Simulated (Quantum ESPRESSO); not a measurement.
# Dipole at the next field: 1T-CaBr2, 1 layer

**Set-up.** Quantum ESPRESSO 7.5, PBE, GBRV ultrasoft; sawtooth field along the normal with dipole correction, ions clamped, threshold 1e-9 Ry; cell area 15.841 Å².

```
field (V/Å)  dipole (e Å a cell)
          0              0.00000
        0.1              0.03691
        0.2              0.07395
```

**Question.** What is the dipole at 0.3 V/Å, and what electrostatic thickness 4πα/A follows from the rows?

By hand: The slope is (0.07395 − (0.00000))/0.2 = 0.3697 e Å²/V, so 4πα/A = 180.95 × 0.3697/15.841 = 4.22 Å. Linear response gives p = 0.00000 + 0.3697 × (0.3) = 0.11092 e Å; a parabola through the three rows gives 0.11112.

**Check.** p = 0.11095 e Å. The line misses by 0.0 % of the induced dipole and the parabola by 0.2 %. The response is linear over this range.

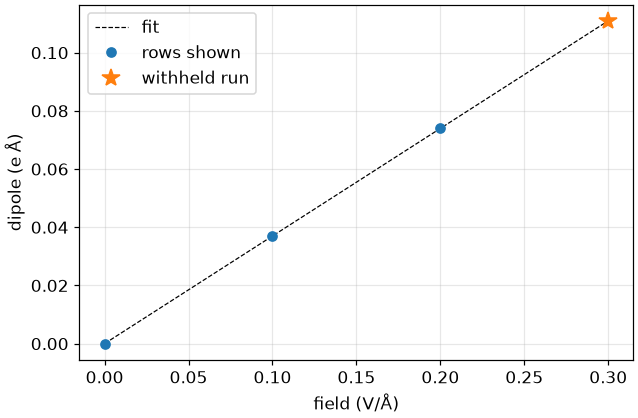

The rows shown, the fit and the withheld run.

Caveats: Electrons alone respond; local and semilocal functionals tend to overscreen.

Wall times in the study that this comes from, which may hold more runs than are used here (Quantum ESPRESSO's pw.x, SCF, PBE, CaBr2, 3 atoms, k-mesh 6×6×1, cutoff 40 Ry): 4 runs, 14 to 17 s each, on 4 MPI ranks of Arm Neoverse V2, shared host.

[Logs are printed without paths, hosts, clocks, repeated set-up lines and the standing remarks that a program may print on its own settings, such as how far it seeks lower states.]
